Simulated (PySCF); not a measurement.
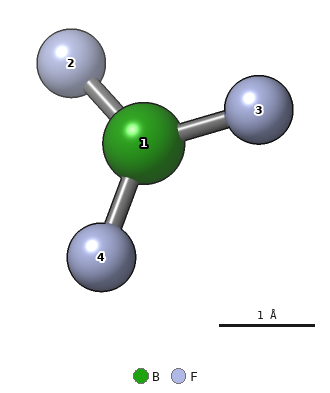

Figure 1. The structure as given in the input (ball-and-stick view, seen at a tilt; atoms are numbered from 1 in the order of the input). Bond lengths as drawn: B–F 1.31 Å.

**Frequency calculation, with input and output: BF3**

System: BF3.
Method: RKS PBE0-D4/def2-TZVP, density fitting (PySCF 2.14.0).

The geometry comes from this level: PBE0-D4/def2-TZVP.

The input:
```python
import json, numpy as np
from pyscf import gto, scf, dft, mp, cc
EV, BOHR = 27.211386245988, 0.529177210903
mol = gto.M(atom="""
B -0.274517 -0.903705 -0.167441
F 0.238610 -1.145640 1.014630
F 0.463351 -1.039251 -1.242764
F -1.525523 -0.526007 -0.274068
""", basis="def2-tzvp", charge=0, spin=0, max_memory=7225, verbose=0)
def mean_field(mol, dm=None):
    mf = dft.RKS(mol, xc="pbe0").density_fit()
    mf.conv_tol = 1e-9; mf.grids.level = 4
    mf.kernel(dm0=dm)
    if not mf.converged: mf = mf.newton().run(mf.mo_coeff, mf.mo_occ)
    assert mf.converged
    return mf
def d4(mol):
    from pyscf.dispersion.dftd4 import DFTD4Dispersion
    real = gto.M(atom=[(mol.atom_pure_symbol(i), mol.atom_coord(i)) for i in range(4)], unit='B', charge=mol.charge, spin=None, basis='def2-svp', verbose=0)
    r = DFTD4Dispersion(real, xc="pbe0", atm=True).get_dispersion(grad=True); return r["energy"], r["gradient"]
def energy_and_gradient(mol, dm=None):
    mf = mean_field(mol, dm); e, g = d4(mol)
    return mf, (mf.e_tot + e) * EV, (mf.nuc_grad_method().kernel()[:4] + g) * EV / BOHR
out = {}
from pyscf.hessian import thermo
mf = mean_field(mol); n = mol.natm; h = mf.Hessian().kernel(); x0 = mol.atom_coords()
for i in range(n):
    for a in range(3):
        g = []
        for s in (1, -1):
            x = x0.copy(); x[i, a] += s * 0.005; g.append(d4(mol.set_geom_(x, unit='B', inplace=False))[1])
        h[i, :, a, :] += (g[0] - g[1]) / 0.01
for i in range(n): h[i, i] -= h[i].sum(0)  # translational sum rule: the analytic Hessian lacks the grid's response
w = thermo.harmonic_analysis(mol, h, imaginary_freq=False)['freq_wavenumber']; r = w[w > 0] * 1.239842e-4; T = [298.15, 498.15, 698.15, 898.15]
print("Vibrations: " + " ".join(f"{a:.2f}" for a in w) + f" cm⁻¹, zero-point energy {r.sum() / 2:.6f} eV")
A = [r.sum() / 2 + 8.617333e-5 * t * np.log(1 - np.exp(-r / 8.617333e-5 / t)).sum() for t in T]
out.update(energy=(mf.e_tot + d4(mol)[0]) * EV, converged=True, hessian=(h.transpose(0, 2, 1, 3).reshape(3 * n, -1) * EV / BOHR**2).round(5).tolist(), temperatures=T, free_energy=A)
out['s2'] = mf.spin_square()[0]; out['nelec'] = mol.nelec
print(f"Total energy {out['energy']:.6f} eV, <S^2> {out['s2']:.4f}")
json.dump(out, open("out.json", "w"), default=float)
```

Run on 4 threads of AMD EPYC, 23 GiB of memory available, shared host.

Command:
```bash
OMP_NUM_THREADS=4 python run.py
```

Output:
```
Vibrations: 474.93 475.00 690.31 896.89 1487.35 1487.41 cm⁻¹, zero-point energy 0.341694 eV
Total energy -8827.126357 eV, <S^2> 0.0000
```

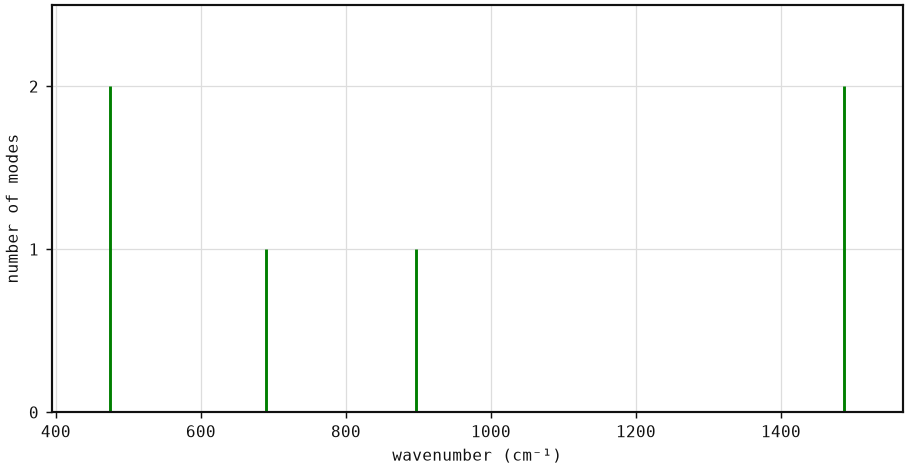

Figure 2. Harmonic vibrational wavenumbers from the force constants; neighbouring modes closer than 5 cm⁻¹ are counted in one stick. 6 modes from 475 to 1487 cm⁻¹, none imaginary.

Results in brief:

```json
{"quantity": "outcome", "value": "converged"}
{"quantity": "total energy", "value": "−8827.1264 eV"}
{"quantity": "wall time", "value": "28 s (CPU time 98 s)"}
{"quantity": "peak memory", "value": "1.6 GiB"}
```
